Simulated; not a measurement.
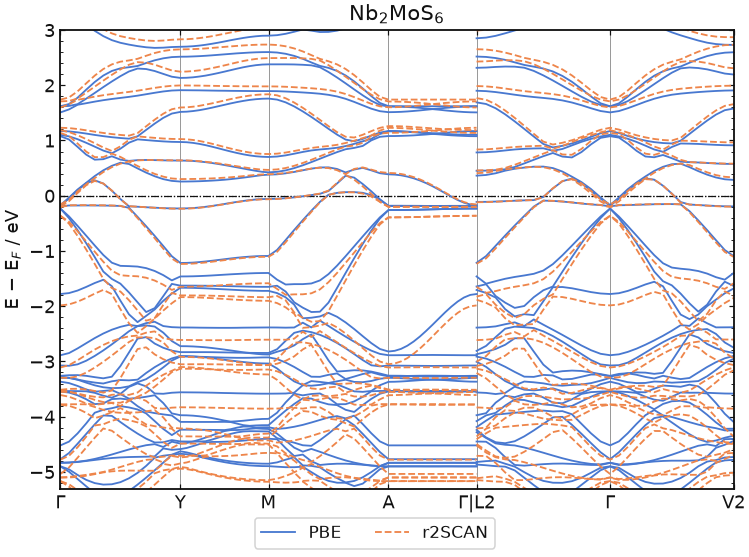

Band structures of Nb₂MoS₆, space group C2/m (No. 12), 9 atoms in the cell, by two methods on the same cell. Each is counted from its own Fermi level.

> How do the methods compare?

Both give a metal. The 8 bands that come within 1 eV of the Fermi level differ by 0.06 eV on average and by 0.19 eV at most (at Y).

Settings. PBE: DFT PBE, scalar-relativistic, plane waves, PAW, no spin polarisation, 8×8×6 k mesh, 420 eV cutoff. r2SCAN: DFT r2SCAN, scalar-relativistic, plane waves, PAW, no spin polarisation, 8×8×6 k mesh, 500 eV cutoff, Gaussian smearing of 0.1 eV.

The structure is an invented one, so it need not be a known or stable phase.

Of two timed runs behind this (inputs of 9 atoms), the shorter needed 3 min of wall time and the longer 4.6 min, on 4 threads of AMD EPYC (Zen 3). The hosts were shared, so the times are rough. The program was a development build.
